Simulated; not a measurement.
A series of calculations on CH₈GeO

**1. Relaxation**

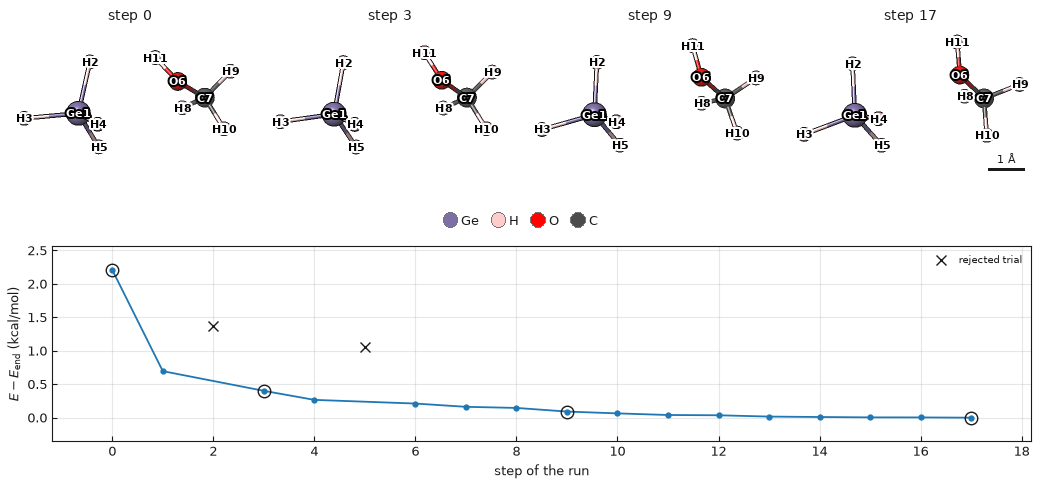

Frames of a relaxation of CH8GeO, marked on the history of the run. The picture is a ball-and-stick view, seen at a tilt.

The run was meant to prepare an end point of a later path (reaction) calculation, from a guessed geometry; whether the relaxed structure still is that end point isn't judged here.

These are results of RKS B3LYP-D4/def2-mTZVP, not measurements.

The input:
```yaml
crystal:
  periodic: [false, false, false]
  atoms:
    - { symbol: Ge, position_ang: [0.433182, 0.09048, -0.105247] }
    - { symbol: H, position_ang: [0.037888, -0.162037, 1.370317] }
    - { symbol: H, position_ang: [1.967096, -0.055805, -0.205123] }
    - { symbol: H, position_ang: [0.032709, 1.506679, -0.53478] }
    - { symbol: H, position_ang: [-0.22573, -0.979237, -0.992101] }
    - { symbol: O, position_ang: [-2.41675, 0.220004, 0.73261] }
    - { symbol: C, position_ang: [-3.281035, -0.84592, 0.3355] }
    - { symbol: H, position_ang: [-2.724668, -1.767792, 0.130507] }
    - { symbol: H, position_ang: [-4.053104, -1.052966, 1.087955] }
    - { symbol: H, position_ang: [-3.771052, -0.528584, -0.586732] }
    - { symbol: H, position_ang: [-1.825138, -0.104222, 1.451494] }
basis:
  gaussian: { orbitals: def2-mTZVP }
hamiltonian:
  xc: b3lyp
  dispersion: d4
relax:
  f_tol: 0.03
  max_steps: 50
```

Launched with:
```bash
dft run input.yaml --threads 2 --pin off --max-ram 3072MiB --backend cpu --events-out ev --progress --plain --runs-dir out
```

> Describe the path.

The atom that moves furthest after the best rigid fit is H11 (0.76 Å). Largest moves by element: H 0.76 Å, O 0.20 Å, Ge 0.12 Å, C 0.04 Å. Some distances before and after: O6–H11 0.986 → 0.966 Å, Ge1–H2 1.548 → 1.537 Å. Over 15 accepted moves (17 points after the start) the energy falls by 2.21 kcal/mol. The largest force component goes from 0.74 to 0.017 eV/Å. The line search rejected the trial steps at points 2, 5 of the run, counted from 0. The forces were under the threshold at step 14 (counted from 0), but the run went on from there. The run took 53 s on 2 threads of Intel(R) Xeon(R) Platinum 8259CL CPU @ 2.50GHz (Skylake/Cascade Lake), with other jobs on the host, peak memory 0.24 GiB. From step 0 to 3: H11 moves most (0.29 Å), energy −1.81 kcal/mol. From step 3 to 9: H11 moves most (0.31 Å), energy −0.31 kcal/mol. From step 9 to 17: H10 moves most (0.31 Å), energy −0.09 kcal/mol.

**2. Relaxation**

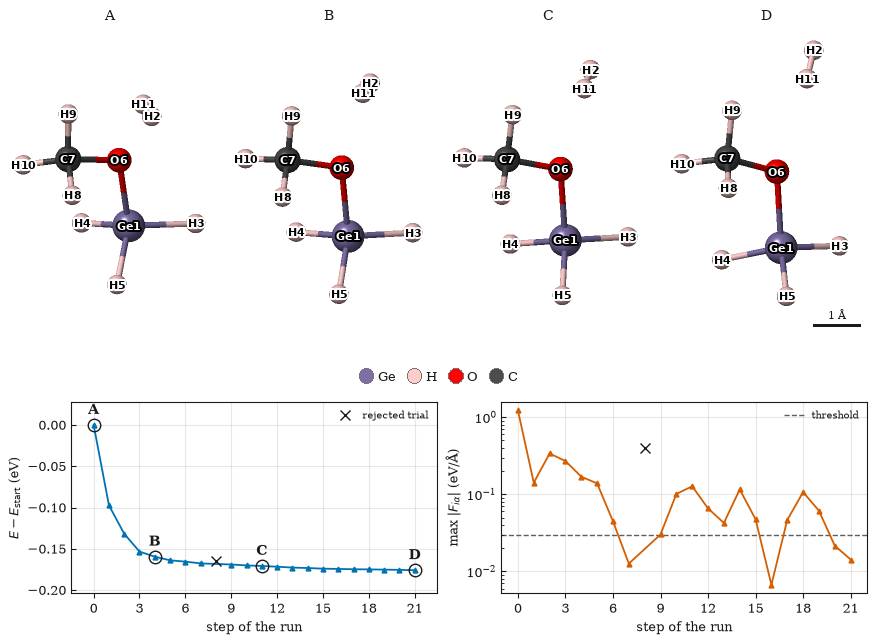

Frames of a relaxation of CH₈GeO, marked on the history of the run. A ball-and-stick model, seen from a free direction.

The run was meant to prepare an end point of a later path (reaction) calculation, from a guessed geometry; whether the relaxed structure still is that end point isn't judged here.

Level of theory: RKS B3LYP-D4/def2-mTZVP. Set-up: no spin polarisation; force threshold 0.03 eV/Å; at most 50 steps.

Q: Describe the path.

A: H2 moves most after the best rigid fit: 1.50 Å. By element the largest moves are H 1.50 Å, Ge 0.49 Å, O 0.35 Å, C 0.26 Å. Near-neighbour distances that change, for instance: H2–H11 0.707 → 0.744 Å, Ge1–O6 1.783 → 1.796 Å. Over 20 accepted moves (21 points after the start) the energy falls by 0.176 eV. The largest force component goes from 1.2 to 0.014 eV/Å. The line search rejected the trial step at point 8 of the run, counted from 0. The forces were under the threshold at step 7 (counted from 0), but the run went on from there. From step 0 to 4: H2 moves most (0.74 Å), energy −0.160 eV. From step 4 to 11: H2 moves most (0.33 Å), energy −0.011 eV. From step 11 to 21: H2 moves most (0.57 Å), energy −0.005 eV.

Limits of the set-up: the start holds two separate molecules, 2.2 Å apart at their closest, whose relative position is a soft coordinate.

**3. Path**

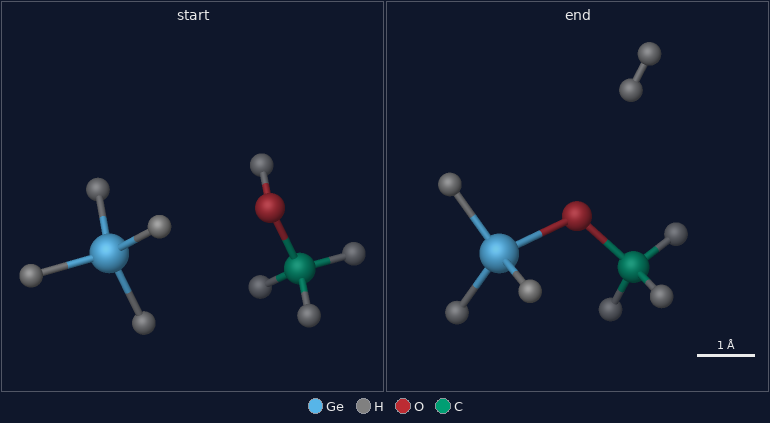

The two relaxed end points of a path for CH₈GeO, made up at the start of GeH$_{4}$ and CH4O. The picture is a ball-and-stick view, seen at a tilt.

Level of theory: RKS B3LYP-D4/def2-mTZVP.

Run with 9 movable images; climbing image; force threshold 0.05 eV/Å; iteration limit 46.

Start:
```xyz
11

Ge    0.5346    0.0860   -0.1603
H     0.5218   -0.2589    1.3379
H     1.9924    0.0044   -0.6626
H     0.0094    1.5084   -0.3917
H    -0.3027   -0.9354   -0.9456
O    -2.4884    0.1719    0.9108
C    -3.2590   -0.8707    0.3171
H    -2.8082   -1.8563    0.4749
H    -4.2879   -0.8824    0.6919
H    -3.2834   -0.6719   -0.7534
H    -2.4552    0.0255    1.8655
```

End:
```xyz
11

Ge   -0.2020   -0.2041   -0.7840
H    -1.1682    0.4803    3.4780
H     1.1354   -0.1711   -0.0352
H    -0.5748    1.1770   -1.3671
H    -0.2152   -1.2645   -1.9075
O    -1.4090   -0.6582    0.4654
C    -2.7696   -0.7801    0.0771
H    -2.9131   -1.5686   -0.6722
H    -3.3471   -1.0432    0.9647
H    -3.1708    0.1582   -0.3265
H    -1.1921    0.1949    2.7917
```

Q: What barrier does the band find between them, and by what path?

A: The highest point, image 4, lies 194.3 kJ/mol above the start and 193.0 kJ/mol above the end; the end is at +1.4 kJ/mol relative to the start. Breaking: Ge1–H2 (1.54 → 1.99 at the top → 4.42 Å), O6–H11 (0.97 → 1.15 at the top → 2.49 Å). Forming: Ge1–O6 (3.21 → 2.02 at the top → 1.80 Å), H2–H11 (3.04 → 1.10 at the top → 0.74 Å). The band is converged.

Energies of the converged images:

```
image  path (Å)  E (kJ/mol)
    0      0.00         0.0
    1      1.48         0.0
    2      2.95         5.9
    3      4.43        25.3
    4      5.90       194.3
    5      6.87        32.2
    6      7.84         2.7
    7      8.81         1.7
    8      9.78         1.4
    9     10.75         1.2
   10     11.72         1.4
```

The geometry at the top of the path:

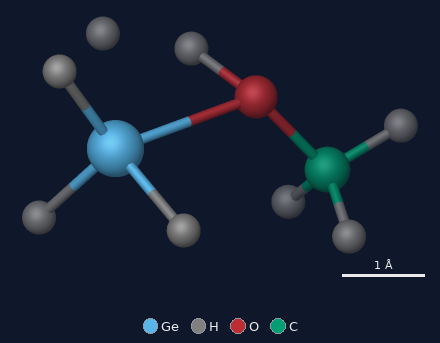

Limits of the set-up: the start holds two separate molecules, 3.0 Å apart at their closest, whose relative position is a soft coordinate.

The run took 10 min on 2 threads of Intel(R) Xeon(R) Platinum 8259CL CPU @ 2.50GHz (Skylake/Cascade Lake), with other jobs on the host, peak memory 0.26 GiB.
